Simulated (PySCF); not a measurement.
# SiH$_{2}$ClO (charge +1): single-point calculation

The run: single-point calculation of SiH$_{2}$ClO, charge +1. Method and program: RPA (BP86)/def2-TZVP, RKS (PySCF 2.14.0).

The geometry is that of the parent species in another charge or spin state. The geometry comes from this level: PBE0-D4/def2-TZVP.

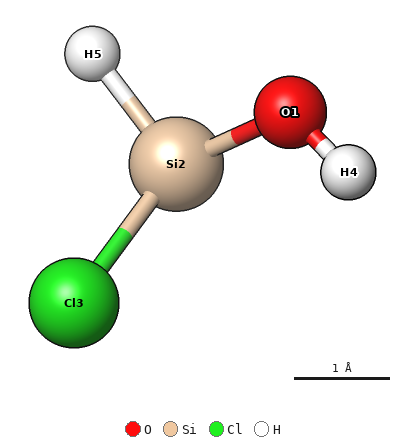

Figure 1. The input geometry (ball-and-stick view, seen at a tilt; atoms are numbered from 1 in the order of the input). Bond lengths as drawn: Cl–Si 2.07 Å, H–O 0.96 Å, H–Si 1.49 Å and O–Si 1.64 Å.

Summary

- outcome: converged
- total energy: −825.073532 hartree
- SCF energy: −825.984528 hartree
- correlation energy: −0.855985 hartree
- basis functions: 117
- HOMO of the SCF reference: −14.26 eV
- LUMO of the SCF reference: −11.63 eV
- hardware: 1 thread of Arm Neoverse V1, 24 GiB of memory available, shared host
- wall time: 16 s
- peak memory: 0.61 GiB

Also noted for this run: dipole of an ion depends on the origin.

Input (input.py)
```python
from pyscf import gto, dft
from pyscf.gw.rpa import RPA

mol = gto.Mole()
mol.atom = [
    ('O', (-0.806100, -0.432000, -0.746500)),
    ('Si', (-0.092300, 0.479800, 0.414000)),
    ('Cl', (1.606600, -0.440800, 1.143600)),
    ('H', (-1.024100, -1.343200, -0.540000)),
    ('H', (0.316000, 1.736300, -0.271100)),
]
mol.basis = 'def2-tzvp'
mol.charge = 1
mol.verbose = 3
mol.max_memory = 1860
mol.build()

mf = dft.RKS(mol)
mf.xc = 'bp86'
mf.grids.level = 4
mf.conv_tol = 1e-10
mf.kernel()
if not mf.converged:
    mf = mf.newton().run(mf.mo_coeff, mf.mo_occ)

rpa = RPA(mf, frozen=11)
rpa.kernel()
e_exx = mf.to_hf().energy_tot(mf.make_rdm1())
energy = e_exx + rpa.e_corr
print('E = %.10f Eh' % energy)
```

Launched with:
```bash
OMP_NUM_THREADS=1 python input.py
```

The program's output
```
converged SCF energy = -825.984528376846
E(RPA) = -825.080497897789  E_corr = -0.855984693759869  E_hf = -824.224513204029
E = -825.0735316648 Eh
```

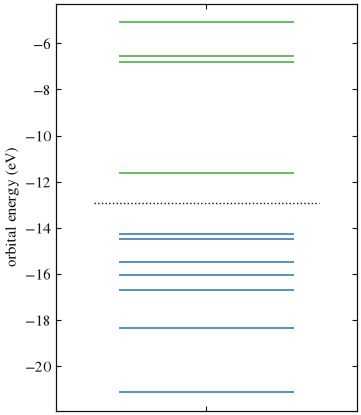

Figure 2. Orbital energies near the frontier (SCF reference); the dotted line parts filled from empty levels, and levels within 0.02 eV of each other stand side by side. Highest filled −14.26 eV, lowest empty −11.63 eV, 2.63 eV apart.
